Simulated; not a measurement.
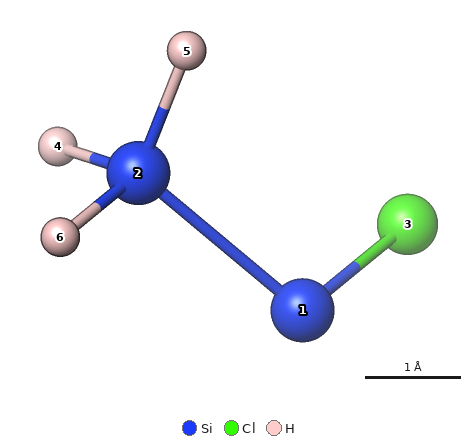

The structure as given in the input (ball-and-stick view, seen at a tilt; atoms are numbered from 1 in the order of the input). Bond lengths as drawn: Cl–Si 2.07 Å, H–Si 1.49 Å and Si–Si 2.34 Å.

## Si$_{2}$H$_{3}$Cl: geometry relaxation

System: Si$_{2}$H$_{3}$Cl.
Method: PBE0/def2-SVP, RKS.

Figures and captions count atoms from 1; the log counts them from 0 in places.

**Input**
```yaml
crystal:
  periodic: [false, false, false]
  atoms:
    - {symbol: Si, position_ang: [-0.393400, -0.447400, -0.745400]}
    - {symbol: Si, position_ang: [1.253500, -1.073900, 0.791400]}
    - {symbol: Cl, position_ang: [-2.123100, -1.512600, -0.330000]}
    - {symbol: H, position_ang: [1.490500, -2.535600, 0.676400]}
    - {symbol: H, position_ang: [0.871400, -0.750900, 2.195100]}
    - {symbol: H, position_ang: [2.508200, -0.345800, 0.457800]}
basis:
  gaussian: {orbitals: def2-SVP}
relax: {}
hamiltonian: {xc: pbe0}
```

Run on 1 thread of AMD EPYC (Zen 5), 32 GiB of memory available, shared host.

Launched with:
```bash
dft run run.yaml --threads 1 --pin off --max-ram 3480MiB --events-out events.jsonl --progress --plain --runs-dir runs
```

**Output**
```
The last accepted step is kept in runs//last_step.txt (removed where the run ends without a failure and the disk answers)
Functional definition: PBE0
  name "PBE0"
  parameter a = 0.25
  parameter kappa = 0.804
  parameter beta = 0.06672455060314922
  exchange = (1 - a)*pbe_x(kappa = kappa, mu = beta*pi^2/3) + a*exact_x
  correlation = pbe_c(beta = beta)
686 factors; integrals over basis functions are off by at most 1.5e-4 eV
mean field evaluation 1: about -28305.8800 eV, gradient 1.1e1 eV
mean field evaluation 2: about -28305.9858 eV, gradient 1.1e1 eV
mean field evaluation 4: about -28306.3616 eV, gradient 5.9e-1 eV
mean field evaluation 8: about -28306.3630 eV, gradient 3.0e-3 eV
mean field -28306.36298695 eV, -1040.2396530285 hartree, gradient 3.4e-5 eV, S^2 0.000000; 0 other end points of the search recorded, 0 dependent functions left out
the calculation of the forces begins
reference -28306.36301042 eV, -1040.2396538909 hartree; 24, 24 occupied and 45, 45 virtual orbitals, 686 factors
relax step   1: F+E_penalty+E_count = -28306.36298695 eV  Δ(F+E_penalty+E_count) = +0.000e0 eV  max|allowed force component| = 1.211e0 eV/Å  Δτ_max = 0.0000 Å  (23 SCF iters, accepted)
these checks for a lower state are left out or cut short: starts, cluster_reference, orbital_swaps, neighbouring_geometries, increment
686 factors; integrals over basis functions are off by at most 1.6e-4 eV
mean field evaluation 16: about -28306.4595 eV, gradient 2.6e-1 eV
mean field -28306.46004868 eV, -1040.2432199813 hartree, gradient 1.5e-5 eV, S^2 0.000000; 0 other end points of the search recorded, 0 dependent functions left out
the calculation of the forces begins
reference -28306.46007203 eV, -1040.2432208392 hartree; 24, 24 occupied and 45, 45 virtual orbitals, 686 factors
relax step   2: F+E_penalty+E_count = -28306.46004868 eV  Δ(F+E_penalty+E_count) = -9.706e-2 eV  max|allowed force component| = 3.793e-1 eV/Å  Δτ_max = 0.1979 Å  (28 SCF iters, accepted)
these checks for a lower state are left out or cut short: starts, cluster_reference, orbital_swaps, neighbouring_geometries, increment
686 factors; integrals over basis functions are off by at most 1.6e-4 eV
mean field -28306.50908980 eV, -1040.2450222091 hartree, gradient 8.9e-5 eV, S^2 0.000000; 0 other end points of the search recorded, 0 dependent functions left out
the calculation of the forces begins
reference -28306.50911334 eV, -1040.2450230743 hartree; 24, 24 occupied and 45, 45 virtual orbitals, 686 factors
relax step   3: F+E_penalty+E_count = -28306.50908980 eV  Δ(F+E_penalty+E_count) = -4.904e-2 eV  max|allowed force component| = 1.537e-1 eV/Å  Δτ_max = 0.0931 Å  (24 SCF iters, accepted)
these checks for a lower state are left out or cut short: starts, cluster_reference, orbital_swaps, neighbouring_geometries, increment
686 factors; integrals over basis functions are off by at most 1.6e-4 eV
mean field -28306.51696380 eV, -1040.2453115734 hartree, gradient 7.7e-5 eV, S^2 0.000000; 0 other end points of the search recorded, 0 dependent functions left out
the calculation of the forces begins
reference -28306.51698732 eV, -1040.2453124376 hartree; 24, 24 occupied and 45, 45 virtual orbitals, 686 factors
relax step   4: F+E_penalty+E_count = -28306.51696380 eV  Δ(F+E_penalty+E_count) = -7.874e-3 eV  max|allowed force component| = 8.091e-2 eV/Å  Δτ_max = 0.0314 Å  (25 SCF iters, accepted)
these checks for a lower state are left out or cut short: starts, cluster_reference, orbital_swaps, neighbouring_geometries, increment
686 factors; integrals over basis functions are off by at most 1.6e-4 eV
mean field evaluation 32: about -28306.5325 eV, gradient 8.9e-2 eV
mean field -28306.53346495 eV, -1040.2459179794 hartree, gradient 2.7e-5 eV, S^2 0.000000; 0 other end points of the search recorded, 0 dependent functions left out
the calculation of the forces begins
reference -28306.53348844 eV, -1040.2459188426 hartree; 24, 24 occupied and 45, 45 virtual orbitals, 686 factors
relax step   5: F+E_penalty+E_count = -28306.53346495 eV  Δ(F+E_penalty+E_count) = -1.650e-2 eV  max|allowed force component| = 1.505e-1 eV/Å  Δτ_max = 0.1463 Å  (26 SCF iters, accepted)
these checks for a lower state are left out or cut short: starts, cluster_reference, orbital_swaps, neighbouring_geometries, increment
686 factors; integrals over basis functions are off by at most 1.6e-4 eV
mean field -28306.53461086 eV, -1040.2459600907 hartree, gradient 2.2e-5 eV, S^2 0.000000; 0 other end points of the search recorded, 0 dependent functions left out
the calculation of the forces begins
reference -28306.53463435 eV, -1040.2459609541 hartree; 24, 24 occupied and 45, 45 virtual orbitals, 686 factors
relax step   6: F+E_penalty+E_count = -28306.53461086 eV  Δ(F+E_penalty+E_count) = -1.146e-3 eV  max|allowed force component| = 5.626e-2 eV/Å  Δτ_max = 0.0112 Å  (22 SCF iters, accepted)
these checks for a lower state are left out or cut short: starts, cluster_reference, orbital_swaps, neighbouring_geometries, increment
686 factors; integrals over basis functions are off by at most 1.6e-4 eV
mean field -28306.53480023 eV, -1040.2459670502 hartree, gradient 2.2e-5 eV, S^2 0.000000; 0 other end points of the search recorded, 0 dependent functions left out
the calculation of the forces begins
reference -28306.53482373 eV, -1040.2459679136 hartree; 24, 24 occupied and 45, 45 virtual orbitals, 686 factors
relax step   7: F+E_penalty+E_count = -28306.53480023 eV  Δ(F+E_penalty+E_count) = -1.894e-4 eV  max|allowed force component| = 2.212e-2 eV/Å  Δτ_max = 0.0068 Å  (21 SCF iters, accepted)
these checks for a lower state are left out or cut short: starts, cluster_reference, orbital_swaps, neighbouring_geometries, increment
686 factors; integrals over basis functions are off by at most 1.6e-4 eV
mean field -28306.53483972 eV, -1040.2459685013 hartree, gradient 1.7e-5 eV, S^2 0.000000; 0 other end points of the search recorded, 0 dependent functions left out
the calculation of the forces begins
reference -28306.53486322 eV, -1040.2459693648 hartree; 24, 24 occupied and 45, 45 virtual orbitals, 686 factors
relax step   8: F+E_penalty+E_count = -28306.53483972 eV  Δ(F+E_penalty+E_count) = -3.949e-5 eV  max|allowed force component| = 7.964e-3 eV/Å  Δτ_max = 0.0079 Å  (23 SCF iters, accepted)
686 factors; integrals over basis functions are off by at most 1.6e-4 eV
mean field evaluation 64: about -28306.5348 eV, gradient 2.5e-2 eV
```

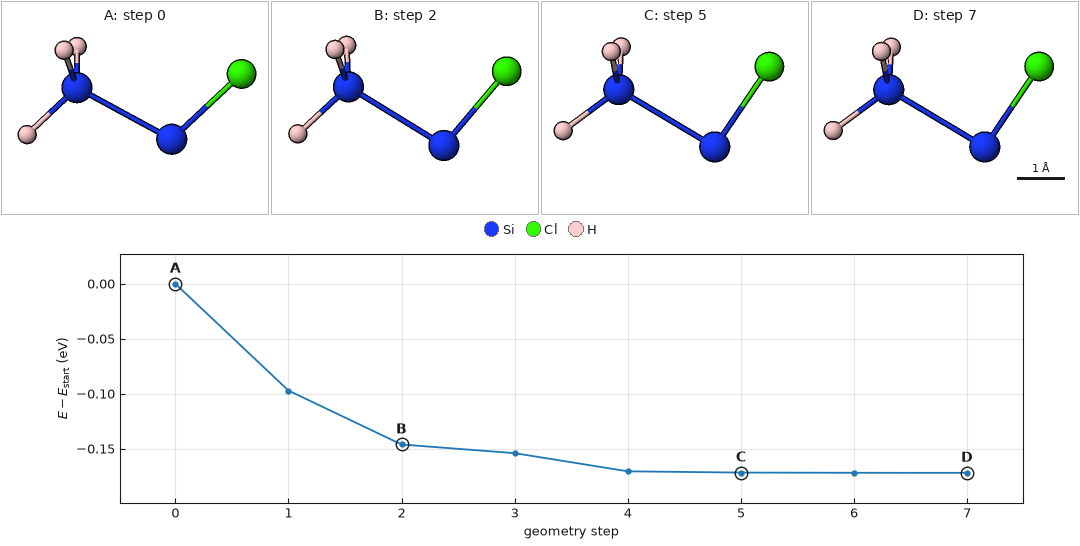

Frames of the relaxation (ball-and-stick view, seen at a tilt) above the curves, on which the letters mark them (the first geometry is step 0 here and step 1 in the log).

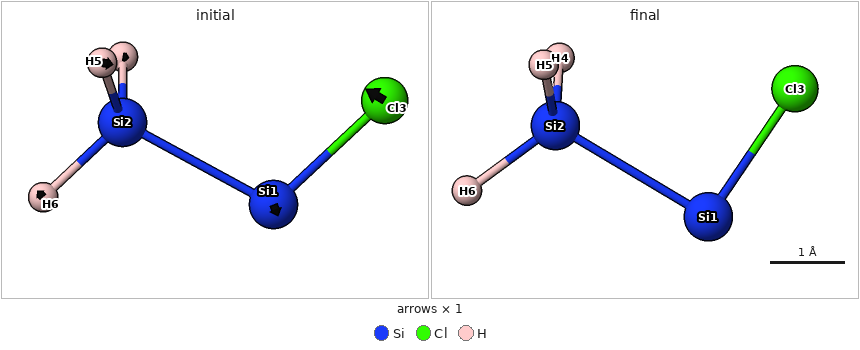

Before (left) and after (right) the relaxation, at one scale (ball-and-stick view, seen at a tilt). The black arrows give the displacements, at true length. Over 7 geometry steps the energy falls by 0.172 eV. Largest force component: 1.2 eV/Å at the start, 0.008 eV/Å at the end. The atom that moves furthest after the best rigid fit is Cl3 (0.31 Å). By element the largest moves are Cl 0.31 Å, Si 0.18 Å, H 0.16 Å. Among the contacts that change: Si1–Si2 2.338 → 2.424 Å, Si1–Cl3 2.073 → 2.106 Å, Si2–H4 1.485 → 1.499 Å. Among the angles that change: Si2–Si1–Cl3 108.6° → 93.5°, Si1–Si2–H6 108.4° → 113.1°, Si1–Si2–H5 112.4° → 108.9°. (Atoms are counted from 1 in the order of the input.)

```
mean field -28306.53483972 eV, -1040.2459685013 hartree, gradient 1.7e-5 eV, S^2 0.000000; 1 other end points of the search recorded, 0 dependent functions left out
the calculation of the forces begins
reference -28306.53486322 eV, -1040.2459693648 hartree; 24, 24 occupied and 45, 45 virtual orbitals, 686 factors
Total energy: -28306.53486322 eV, -1040.2459693648 hartree
Atom 0 at    -0.417812    -0.333952    -0.882772 Å, force     0.005756    -0.001346     0.003131 eV/Å
Atom 1 at     1.232921    -1.058838     0.737682 Å, force     0.000352     0.006314    -0.007964 eV/Å
Atom 2 at    -1.920459    -1.586807    -0.104082 Å, force    -0.002243    -0.000856     0.001258 eV/Å
Atom 3 at     1.415547    -2.541853     0.624418 Å, force     0.001476    -0.005849    -0.002733 eV/Å
Atom 4 at     0.731728    -0.746317     2.115080 Å, force    -0.002891     0.003012     0.005404 eV/Å
Atom 5 at     2.565175    -0.398433     0.554974 Å, force    -0.002450    -0.001276     0.000904 eV/Å
Dipole moment:     0.128646     0.093091    -0.051112 e Å
```

**Trajectory as extended XYZ (Å, eV, eV/Å), 8 frames, from step=1 to step=8**
```
6
Properties=species:S:1:pos:R:3:forces:R:3 step=1 energy=-28306.36299
Si   -0.3934   -0.4474   -0.7454   -0.2312   0.9409  -1.2111
Si    1.2535   -1.0739    0.7914    0.0497  -0.4057   0.6413
Cl   -2.1231   -1.5126   -0.3300   -0.0458  -0.3674   0.4311
H     1.4905   -2.5356    0.6764    0.1422  -0.2723   0.0382
H     0.8714   -0.7509    2.1951    0.0032   0.0179   0.1875
H     2.5082   -0.3458    0.4578    0.0819   0.0866  -0.0869
6
Properties=species:S:1:pos:R:3:forces:R:3 step=2 energy=-28306.46005
Si   -0.3679   -0.3121   -0.8876   -0.2769  -0.3793   0.3425
Si    1.1787   -1.1151    0.7998    0.3006   0.2994  -0.2691
Cl   -1.9644   -1.5355   -0.2146   -0.0086   0.1356  -0.1605
H     1.5008   -2.5755    0.7094   -0.1142  -0.0048  -0.0496
H     0.8506   -0.7765    2.2215   -0.1342   0.0102  -0.0511
H     2.4091   -0.3515    0.4167    0.2332  -0.0610   0.1877
6
Properties=species:S:1:pos:R:3:forces:R:3 step=3 energy=-28306.50909
Si   -0.4065   -0.3543   -0.8540   -0.1341  -0.0316  -0.0083
Si    1.2204   -1.0918    0.7898    0.0794   0.0566  -0.0719
Cl   -2.0414   -1.5393   -0.2460    0.1537   0.0347   0.0393
H     1.4984   -2.5608    0.6898   -0.0456  -0.0116  -0.0029
H     0.8467   -0.7608    2.2026   -0.0644  -0.0072  -0.0188
H     2.4895   -0.3592    0.4631    0.0111  -0.0408   0.0627
6
Properties=species:S:1:pos:R:3:forces:R:3 step=4 energy=-28306.51696
Si   -0.4114   -0.3520   -0.8557   -0.0199   0.0484  -0.0524
Si    1.2226   -1.0867    0.7805    0.0809   0.0450  -0.0576
Cl   -2.0197   -1.5458   -0.2241    0.0372  -0.0412   0.0712
H     1.4856   -2.5591    0.6794   -0.0407  -0.0006   0.0018
H     0.8256   -0.7573    2.1878   -0.0487  -0.0105  -0.0183
H     2.5044   -0.3653    0.4775   -0.0088  -0.0411   0.0553
6
Properties=species:S:1:pos:R:3:forces:R:3 step=5 energy=-28306.53347
Si   -0.4221   -0.3281   -0.8765   -0.0192  -0.0243   0.0116
Si    1.2326   -1.0622    0.7372    0.1151   0.0210   0.0486
Cl   -1.9311   -1.5881   -0.1157    0.0402   0.0218  -0.0065
H     1.4231   -2.5489    0.6328   -0.0154   0.0664  -0.0023
H     0.7332   -0.7437    2.1195    0.0298  -0.0145  -0.0739
H     2.5714   -0.3952    0.5479   -0.1505  -0.0704   0.0225
6
Properties=species:S:1:pos:R:3:forces:R:3 step=6 energy=-28306.53461
Si   -0.4203   -0.3287   -0.8764    0.0104   0.0097  -0.0110
Si    1.2323   -1.0614    0.7370    0.0514   0.0189   0.0239
Cl   -1.9211   -1.5901   -0.1110   -0.0113  -0.0109   0.0082
H     1.4161   -2.5463    0.6283   -0.0038   0.0257   0.0007
H     0.7334   -0.7419    2.1163    0.0096  -0.0108  -0.0293
H     2.5666   -0.3978    0.5511   -0.0563  -0.0326   0.0075
6
Properties=species:S:1:pos:R:3:forces:R:3 step=7 energy=-28306.53480
Si   -0.4183   -0.3298   -0.8779   -0.0021  -0.0016   0.0000
Si    1.2334   -1.0585    0.7389   -0.0221  -0.0097  -0.0039
Cl   -1.9185   -1.5923   -0.1094    0.0025   0.0025   0.0010
H     1.4112   -2.5427    0.6252    0.0038   0.0058   0.0024
H     0.7343   -0.7425    2.1169    0.0035  -0.0013  -0.0028
H     2.5650   -0.4004    0.5515    0.0145   0.0043   0.0033
6
Properties=species:S:1:pos:R:3:forces:R:3 step=8 energy=-28306.53484
Si   -0.4178   -0.3340   -0.8828    0.0058  -0.0013   0.0031
Si    1.2329   -1.0588    0.7377    0.0004   0.0063  -0.0080
Cl   -1.9205   -1.5868   -0.1041   -0.0022  -0.0009   0.0013
H     1.4155   -2.5419    0.6244    0.0015  -0.0058  -0.0027
H     0.7317   -0.7463    2.1151   -0.0029   0.0030   0.0054
H     2.5652   -0.3984    0.5550   -0.0024  -0.0013   0.0009
```

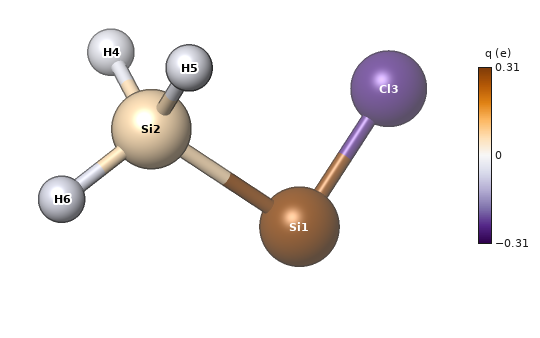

Mulliken charges, as the colour of each atom (ball-and-stick view, seen at a tilt; atoms are numbered from 1 in the order of the input). By element: Si +0.07 to +0.30, Cl −0.24 and H −0.05 to −0.03 e.

**Summary**

```json
{"quantity": "outcome", "value": "converged"}
{"quantity": "total energy", "value": "−1040.245969 hartree"}
{"quantity": "basis functions", "value": "69"}
{"quantity": "largest force", "value": "0.010 eV/Å"}
{"quantity": "SCF solution under orbital rotations", "value": "stable"}
{"quantity": "dipole moment", "value": "0.80 D"}
{"quantity": "wall time", "value": "5.7 s"}
{"quantity": "peak memory", "value": "0.15 GiB"}
```
